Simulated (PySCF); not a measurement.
```yaml
atoms:
  - { symbol: C, position_ang: [-2.0332, -0.7694, -1.8824] }
  - { symbol: Si, position_ang: [-0.8105, -0.8176, -0.3939] }
  - { symbol: B, position_ang: [-1.4706, 0.3929, 1.0223] }
  - { symbol: N, position_ang: [-2.3616, 1.4031, 0.7206] }
  - { symbol: B, position_ang: [1.0051, -0.3680, -1.0034] }
  - { symbol: C, position_ang: [2.2596, -0.7769, -0.1836] }
  - { symbol: Si, position_ang: [2.7195, 0.6757, 0.9730] }
  - { symbol: H, position_ang: [-2.0305, 0.2099, -2.3556] }
  - { symbol: H, position_ang: [-1.7634, -1.4929, -2.6456] }
  - { symbol: H, position_ang: [-3.0538, -0.9859, -1.5788] }
  - { symbol: H, position_ang: [-0.8985, -2.2433, 0.0465] }
  - { symbol: H, position_ang: [-1.1202, 0.3283, 2.1454] }
  - { symbol: H, position_ang: [-2.7454, 1.5463, -0.1999] }
  - { symbol: H, position_ang: [-2.7266, 2.0627, 1.3900] }
  - { symbol: H, position_ang: [1.1938, 0.3012, -1.9549] }
  - { symbol: H, position_ang: [3.1442, -0.9570, -0.7975] }
  - { symbol: H, position_ang: [2.1175, -1.6510, 0.4529] }
  - { symbol: H, position_ang: [1.6118, 0.9981, 1.8755] }
  - { symbol: H, position_ang: [3.8939, 0.2833, 1.7615] }
  - { symbol: H, position_ang: [3.0636, 1.8712, 0.1953] }
```

Geometry: GFN2-xTB.

Level of theory: PBE0/pcSseg-1, SCF density, gas phase, non-relativistic in PySCF.

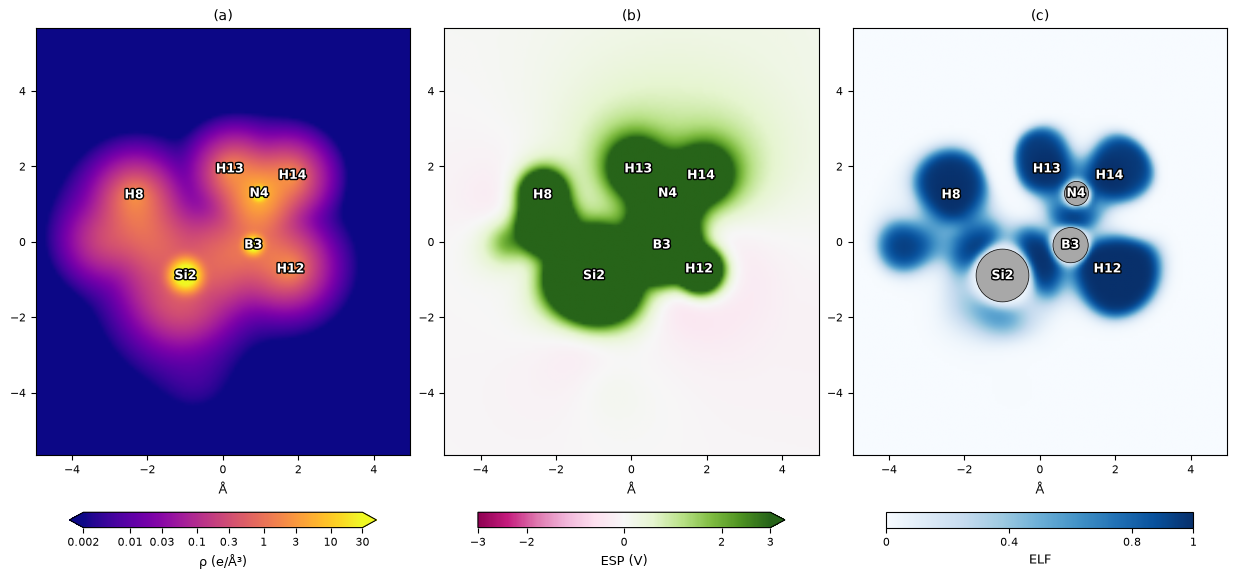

C₂H₁₃B₂NSi₂. (a) total electron density; (b) electrostatic potential; (c) electron localisation function on the plane of atoms Si2, B3 and H12. Grey discs cover the atomic cores in the ELF map.

### Describe what can be read from this map.

- The section cuts through Si, B, N and H sites.
- B–N (1.38 Å): ρ at the midpoint is about 2 e/Å³; the ELF peaks at about 0.90 between the atoms, as expected for a short, strongly polar bond.
- Si–B (1.98 Å): the density is about 0.81 e/Å³ at the midpoint; the ELF peaks at about 1 between the atoms, as expected for localised, covalent bonding.
- N–H (1.01 Å): the density is about 2.9 e/Å³ at the midpoint; the ELF climbs to about 1 towards the hydrogen, as it does in any bond to H (a covalent bond by its length).
- B–H (1.18 Å): ρ is about 1.3 e/Å³ halfway; the ELF climbs to about 1 towards the hydrogen: an ordinary covalent bond to hydrogen.
- Outside the dense part of the molecule the potential is most negative (−0.4 V) near H12.

The PBE0/pcSseg-1 NMR shielding run behind this (20 atoms in its input) took 76 s on one thread of Arm Neoverse N1, with a peak memory of 0.89 GiB. The host was shared with other jobs, which can slow a run.
